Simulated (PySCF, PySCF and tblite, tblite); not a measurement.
# C₅H₁₀OS: a path driven as ring inversion, and NMR exchange, part 2 of 3

PySCF and tblite. Atoms count from 0. The steps go on from the part before.

### Step 10. Nudged elastic band, leg 3

What the job is given:

```
{"job": {"xc": "GFN2-xTB", "basis": "xTB", "kind": "neb"}, "charge": 0, "multiplicity": 1}
C      1.619155    -0.319603    -0.143353
C      0.434383    -1.256521    -0.410552
O     -0.447235    -1.314244     0.691518
C     -1.629949    -0.565057     0.603738
C     -1.452538     0.912191     0.242055
S      0.011877     1.665744     1.015778
C      1.267855     1.158609    -0.204515
H      2.400951    -0.522636    -0.879537
H      2.006907    -0.554945     0.849107
H      0.819610    -2.274253    -0.540906
H     -0.093781    -0.971016    -1.328671
H     -2.071961    -0.651921     1.599100
H     -2.319476    -1.016797    -0.130456
H     -1.349265     1.055700    -0.834098
H     -2.314419     1.479706     0.589312
H      0.895207     1.440511    -1.191464
H      2.143504     1.764061     0.028013
```

What it wrote:

```text
image   E - E0 / eV
  0       0.0000
  1       0.0364
  2       0.0844
  3       0.0822
  4       0.0496
  5       0.0180
  6      -0.0180
```

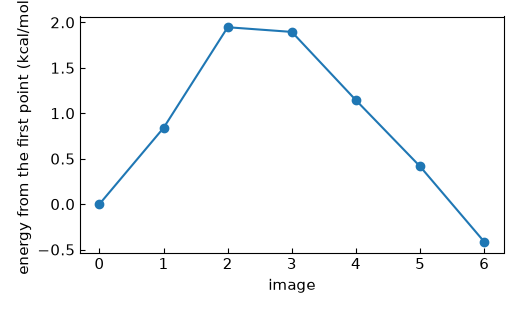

Energy along the band.

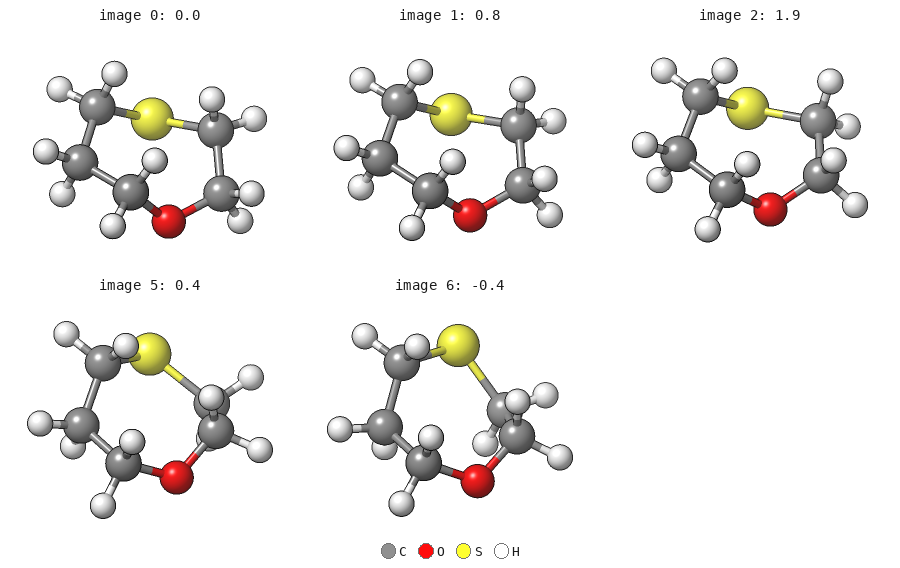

Images along the band, with energies in kcal/mol.

### Step 11. Saddle search, leg 3

What the job is given:

```
{"job": {"xc": "GFN2-xTB", "basis": "xTB", "kind": "saddle"}, "charge": 0, "multiplicity": 1}
C      1.660964    -0.345920    -0.124495
C      0.525338    -1.363217    -0.252045
O     -0.472472    -1.226665     0.735485
C     -1.605915    -0.492771     0.366662
C     -1.494255     1.045650     0.475338
S      0.127162     1.676629     0.999319
C      1.204114     1.086199    -0.348948
H      2.431790    -0.599915    -0.854715
H      2.085875    -0.424326     0.877637
H      0.937657    -2.369986    -0.121304
H      0.078063    -1.299734    -1.254528
H     -2.399902    -0.844241     1.032580
H     -1.887560    -0.746864    -0.666042
H     -1.748835     1.522525    -0.472644
H     -2.168678     1.421823     1.242347
H      0.666768     1.199611    -1.291557
H      2.059885     1.761204    -0.343091
```

What it wrote:

```text
step      E/eV     max force
  0    -628.71246   0.0617
  1    -628.71124   0.0616
  2    -628.70800   0.1225
  3    -628.71028   0.0137
  4    -628.70914   0.0337
  5    -628.70975   0.0075
  6    -628.70924   0.0077
  7    -628.70900   0.0123
  8    -628.70899   0.0037
  9    -628.70899   0.0000
lowest wavenumbers (cm-1): -97.6 136.8 237.4 278.2 298.8 428.1
```

Point group C1; 1 imaginary mode, 98i cm⁻¹, carried by C4, C3, H13, H14. Steps downhill from it reached both ends.

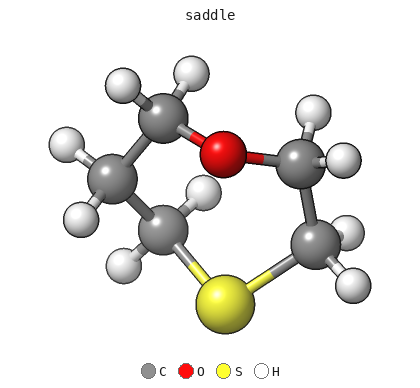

The saddle point.

### Step 12. Shieldings, start: PBE0/pcSseg-1

What the job is given:

```
{"job": {"kind": "nmr", "xc": "PBE0", "basis": "pcSseg-1", "pop": false}, "charge": 0, "multiplicity": 1}
C      1.493586    -0.308314     0.064381
C      0.572546    -1.344945    -0.600799
O     -0.767667    -0.948186    -0.770135
C     -1.448148    -0.504665     0.382934
C     -1.565530     1.017739     0.414994
S     -0.028319     1.863648     0.896414
C      1.133868     1.127346    -0.302267
H      2.517603    -0.525772    -0.245627
H      1.454149    -0.408456     1.151173
H      0.620051    -2.284156    -0.027813
H      0.912322    -1.544924    -1.620467
H     -0.974238    -0.875920     1.297983
H     -2.460948    -0.922643     0.323050
H     -1.855711     1.380260    -0.571779
H     -2.304733     1.328463     1.151334
H      0.683387     1.191106    -1.292157
H      2.010783     1.771450    -0.261131
```

What it wrote:

```text
coarse grid: 14344 points
cycle   1  E = -669.3270304760  dE =  8.306e-01  |g| = 5.374e-01  |ddm| = 3.626e+00
cycle   2  E = -669.2825228054  dE =  4.451e-02  |g| = 7.495e-01  |ddm| = 1.187e+00
cycle   3  E = -669.3839962202  dE = -1.015e-01  |g| = 8.072e-02  |ddm| = 7.650e-01
cycle   4  E = -669.3851814884  dE = -1.185e-03  |g| = 2.703e-02  |ddm| = 9.559e-02
cycle   5  E = -669.3853397314  dE = -1.582e-04  |g| = 7.308e-03  |ddm| = 2.918e-02
cycle   6  E = -669.3853512919  dE = -1.156e-05  |g| = 1.993e-03  |ddm| = 9.221e-03
cycle   7  E = -669.3853521419  dE = -8.500e-07  |g| = 4.925e-04  |ddm| = 2.742e-03
final grid: 132720 points
cycle   8  E = -669.4429040070  dE = -5.219e-05  |g| = 1.227e-02  |ddm| = 3.721e-02
cycle   9  E = -669.4428718527  dE =  3.215e-05  |g| = 1.783e-02  |ddm| = 2.099e-02
cycle  10  E = -669.4429347800  dE = -6.293e-05  |g| = 1.108e-03  |ddm| = 1.308e-02
cycle  11  E = -669.4429350205  dE = -2.405e-07  |g| = 3.263e-04  |ddm| = 1.373e-03
cycle  12  E = -669.4429350430  dE = -2.248e-08  |g| = 9.213e-05  |ddm| = 4.492e-04
cycle  13  E = -669.4429350449  dE = -1.939e-09  |g| = 2.399e-05  |ddm| = 1.247e-04
cycle  14  E = -669.4429350451  dE = -1.194e-10  |g| = 5.415e-06  |ddm| = 2.126e-05
converged SCF energy = -669.4429350451

GIAO shielding tensors (ppm)
atom      isotropic    diamagn.    paramagn.     s11        s22        s33       span
  0 C      146.466     250.470    -104.004    128.057    136.174    175.168     47.112
  1 C      115.853     241.210    -125.357     86.209    101.796    159.554     73.345
  2 O      291.430     396.753    -105.324    263.775    290.864    319.650     55.875
  3 C      111.103     244.319    -133.217     80.196    106.886    146.227     66.031
  4 C      146.029     249.372    -103.343    139.995    143.966    154.128     14.133
  5 S      452.535    1055.362    -602.827    322.996    447.757    586.850    263.853
  6 C      154.164     248.848     -94.683    136.324    157.201    168.968     32.643
  7 H       29.515      30.191      -0.676     24.725     27.400     36.420     11.694
  8 H       29.566      31.051      -1.485     26.784     28.346     33.569      6.786
  9 H       27.857      28.750      -0.893     22.718     27.296     33.557     10.839
 10 H       27.889      29.034      -1.145     22.402     27.013     34.251     11.848
 11 H       28.360      29.874      -1.514     24.878     27.243     32.959      8.081
 12 H       27.317      28.362      -1.045     21.341     27.350     33.259     11.918
 13 H       28.780      29.696      -0.916     23.457     27.518     35.365     11.908
 14 H       29.494      29.320       0.174     24.120     27.370     36.993     12.873
 15 H       28.922      30.555      -1.633     25.451     27.068     34.247      8.796
 16 H       29.241      29.847      -0.606     22.402     27.984     37.338     14.936
```

It took 27 s on 1 thread of Arm Neoverse V1, shared host; peak memory 0.82 GiB.

In short: HOMO -6.31 eV, LUMO 1.15 eV; dipole 1.23 D.

### Step 13. Shieldings, saddle of leg 3: PBE0/pcSseg-1

What the job is given:

```
{"job": {"kind": "nmr", "xc": "PBE0", "basis": "pcSseg-1", "pop": false}, "charge": 0, "multiplicity": 1}
C      1.658153    -0.350754    -0.125485
C      0.546808    -1.400453    -0.208710
O     -0.497760    -1.217042     0.720144
C     -1.588507    -0.450026     0.288814
C     -1.493837     1.071130     0.541204
S      0.152969     1.679800     1.009050
C      1.161419     1.063726    -0.380243
H      2.425623    -0.607829    -0.859759
H      2.103549    -0.388580     0.869880
H      0.972772    -2.382413     0.022010
H      0.140202    -1.430724    -1.231116
H     -2.450693    -0.839806     0.839736
H     -1.763590    -0.624107    -0.783741
H     -1.812719     1.625561    -0.342819
H     -2.120601     1.363480     1.382122
H      0.564182     1.134342    -1.289731
H      2.002030     1.753696    -0.451355
```

What it wrote:

```text
coarse grid: 14344 points
cycle   1  E = -669.3201278131  dE =  8.387e-01  |g| = 5.467e-01  |ddm| = 3.632e+00
cycle   2  E = -669.2667938218  dE =  5.333e-02  |g| = 7.834e-01  |ddm| = 1.376e+00
cycle   3  E = -669.3803759920  dE = -1.136e-01  |g| = 8.121e-02  |ddm| = 9.004e-01
cycle   4  E = -669.3815246584  dE = -1.149e-03  |g| = 2.920e-02  |ddm| = 9.147e-02
cycle   5  E = -669.3817110935  dE = -1.864e-04  |g| = 7.822e-03  |ddm| = 2.977e-02
cycle   6  E = -669.3817247041  dE = -1.361e-05  |g| = 1.989e-03  |ddm| = 1.061e-02
cycle   7  E = -669.3817255506  dE = -8.465e-07  |g| = 4.935e-04  |ddm| = 2.850e-03
final grid: 132720 points
cycle   8  E = -669.4386486972  dE = -3.178e-05  |g| = 1.223e-02  |ddm| = 2.783e-02
cycle   9  E = -669.4386161193  dE =  3.258e-05  |g| = 1.779e-02  |ddm| = 2.136e-02
cycle  10  E = -669.4386792812  dE = -6.316e-05  |g| = 1.174e-03  |ddm| = 1.358e-02
cycle  11  E = -669.4386795709  dE = -2.896e-07  |g| = 2.661e-04  |ddm| = 1.451e-03
cycle  12  E = -669.4386795858  dE = -1.489e-08  |g| = 7.229e-05  |ddm| = 3.936e-04
cycle  13  E = -669.4386795869  dE = -1.187e-09  |g| = 2.209e-05  |ddm| = 9.887e-05
cycle  14  E = -669.4386795870  dE = -1.057e-10  |g| = 4.618e-06  |ddm| = 2.275e-05
converged SCF energy = -669.4386795870

GIAO shielding tensors (ppm)
atom      isotropic    diamagn.    paramagn.     s11        s22        s33       span
  0 C      147.406     248.337    -100.931    137.674    145.758    158.787     21.114
  1 C      104.351     242.974    -138.623     72.071     87.608    153.374     81.303
  2 O      280.006     395.610    -115.604    254.288    289.238    296.493     42.205
  3 C      111.650     242.317    -130.667     74.108     94.739    166.104     91.996
  4 C      145.914     251.273    -105.359    115.707    156.603    165.433     49.726
  5 S      502.707    1055.320    -552.613    385.517    412.204    710.398    324.881
  6 C      148.137     248.994    -100.857    135.736    148.058    160.618     24.883
  7 H       30.058      29.679       0.379     25.322     27.700     37.150     11.828
  8 H       29.636      29.928      -0.292     26.132     27.857     34.918      8.786
  9 H       27.071      28.372      -1.301     21.849     26.754     32.609     10.760
 10 H       28.745      30.051      -1.307     23.589     28.643     34.002     10.413
 11 H       27.110      28.361      -1.251     21.315     26.920     33.094     11.779
 12 H       28.549      29.863      -1.315     23.571     28.753     33.323      9.752
 13 H       28.813      30.382      -1.569     22.957     28.071     35.411     12.454
 14 H       28.973      29.850      -0.877     23.145     27.169     36.606     13.460
 15 H       29.673      30.947      -1.274     25.798     28.005     35.215      9.417
 16 H       28.923      29.631      -0.708     22.394     27.851     36.524     14.130
```

Run time: 26 s. Hardware: 1 thread of Arm Neoverse V1, shared host; peak memory 0.84 GiB.

Key values: HOMO -6.22 eV, LUMO 0.96 eV; dipole 2.43 D.

### Step 14. Single-point energy, saddle of leg 1: PBE0/pcSseg-1

What the job is given:

```
{"job": {"kind": "sp", "xc": "PBE0", "basis": "pcSseg-1", "pop": false}, "charge": 0, "multiplicity": 1}
C      1.400407    -0.338124     0.087269
C      0.490036    -1.274090    -0.706388
O     -0.888966    -1.359083    -0.368807
C     -1.427587    -0.532382     0.627366
C     -1.529874     0.943689     0.234232
S     -0.102714     1.926846     0.780101
C      1.200220     1.142485    -0.219177
H      2.423810    -0.606465    -0.188002
H      1.297375    -0.511279     1.159644
H      0.882445    -2.295234    -0.611475
H      0.541604    -0.995274    -1.768994
H     -0.890396    -0.625976     1.580691
H     -2.436743    -0.931916     0.768303
H     -1.630137     1.043094    -0.847035
H     -2.387494     1.406911     0.718985
H      0.958752     1.299373    -1.271717
H      2.099262     1.707426     0.025003
```

What it wrote:

```text
coarse grid: 14344 points
cycle   1  E = -669.3210800036  dE =  8.328e-01  |g| = 5.452e-01  |ddm| = 3.631e+00
cycle   2  E = -669.2768679422  dE =  4.421e-02  |g| = 7.562e-01  |ddm| = 1.185e+00
cycle   3  E = -669.3793134929  dE = -1.024e-01  |g| = 8.127e-02  |ddm| = 7.541e-01
cycle   4  E = -669.3805220368  dE = -1.209e-03  |g| = 2.700e-02  |ddm| = 9.333e-02
cycle   5  E = -669.3806790954  dE = -1.571e-04  |g| = 7.916e-03  |ddm| = 2.920e-02
cycle   6  E = -669.3806929267  dE = -1.383e-05  |g| = 2.139e-03  |ddm| = 9.955e-03
cycle   7  E = -669.3806939131  dE = -9.863e-07  |g| = 4.906e-04  |ddm| = 2.861e-03
final grid: 132720 points
cycle   8  E = -669.4378762038  dE = -5.271e-05  |g| = 1.218e-02  |ddm| = 3.674e-02
cycle   9  E = -669.4378440994  dE =  3.210e-05  |g| = 1.765e-02  |ddm| = 2.027e-02
cycle  10  E = -669.4379068008  dE = -6.270e-05  |g| = 1.134e-03  |ddm| = 1.286e-02
cycle  11  E = -669.4379070543  dE = -2.535e-07  |g| = 3.264e-04  |ddm| = 1.404e-03
cycle  12  E = -669.4379070766  dE = -2.231e-08  |g| = 8.808e-05  |ddm| = 4.328e-04
cycle  13  E = -669.4379070783  dE = -1.728e-09  |g| = 2.557e-05  |ddm| = 1.205e-04
cycle  14  E = -669.4379070784  dE = -1.414e-10  |g| = 5.098e-06  |ddm| = 2.169e-05
converged SCF energy = -669.4379070784
```

Run time: 12 s. Hardware: 1 thread of Arm Neoverse V1, shared host; peak memory 0.63 GiB.

In short: HOMO -6.36 eV, LUMO 1.23 eV; dipole 1.11 D.

Single-point energy, minimum 1: PBE0/pcSseg-1:

What the job is given:

```
{"job": {"kind": "sp", "xc": "PBE0", "basis": "pcSseg-1", "pop": false}, "charge": 0, "multiplicity": 1}
C      1.414596    -0.346306     0.073793
C      0.409812    -1.196559    -0.712310
O     -0.798287    -1.529067    -0.059249
C     -1.433634    -0.547422     0.726696
C     -1.511287     0.850496     0.117318
S     -0.148777     1.921818     0.677847
C      1.264808     1.149442    -0.173535
H      2.418686    -0.633514    -0.247268
H      1.334154    -0.564319     1.139537
H      0.850969    -2.171273    -0.939329
H      0.193286    -0.699276    -1.671618
H     -0.956695    -0.473155     1.715967
H     -2.443307    -0.943854     0.870847
H     -1.517313     0.818549    -0.971340
H     -2.411031     1.357522     0.461617
H      1.165737     1.356726    -1.240854
H      2.129773     1.689578     0.210388
```

What it wrote:

```text
coarse grid: 14344 points
cycle   1  E = -669.3199833832  dE =  8.340e-01  |g| = 5.444e-01  |ddm| = 3.635e+00
cycle   2  E = -669.2770534981  dE =  4.293e-02  |g| = 7.519e-01  |ddm| = 1.173e+00
cycle   3  E = -669.3783055081  dE = -1.013e-01  |g| = 8.112e-02  |ddm| = 7.368e-01
cycle   4  E = -669.3794974857  dE = -1.192e-03  |g| = 2.719e-02  |ddm| = 8.937e-02
cycle   5  E = -669.3796562474  dE = -1.588e-04  |g| = 8.054e-03  |ddm| = 2.908e-02
cycle   6  E = -669.3796707048  dE = -1.446e-05  |g| = 2.122e-03  |ddm| = 1.037e-02
cycle   7  E = -669.3796716752  dE = -9.704e-07  |g| = 4.819e-04  |ddm| = 2.833e-03
final grid: 132720 points
cycle   8  E = -669.4381618998  dE = -7.094e-05  |g| = 1.239e-02  |ddm| = 4.096e-02
cycle   9  E = -669.4381297572  dE =  3.214e-05  |g| = 1.786e-02  |ddm| = 2.053e-02
cycle  10  E = -669.4381938198  dE = -6.406e-05  |g| = 1.275e-03  |ddm| = 1.293e-02
cycle  11  E = -669.4381941408  dE = -3.210e-07  |g| = 3.549e-04  |ddm| = 1.539e-03
cycle  12  E = -669.4381941665  dE = -2.573e-08  |g| = 1.048e-04  |ddm| = 4.768e-04
cycle  13  E = -669.4381941690  dE = -2.468e-09  |g| = 2.614e-05  |ddm| = 1.357e-04
cycle  14  E = -669.4381941692  dE = -1.487e-10  |g| = 5.661e-06  |ddm| = 2.324e-05
converged SCF energy = -669.4381941692
```

It took 12 s on 1 thread of Arm Neoverse V1, shared host; peak memory 0.63 GiB.

In short: HOMO -6.39 eV, LUMO 1.17 eV; dipole 1.13 D.

[end of part 2 of 3]
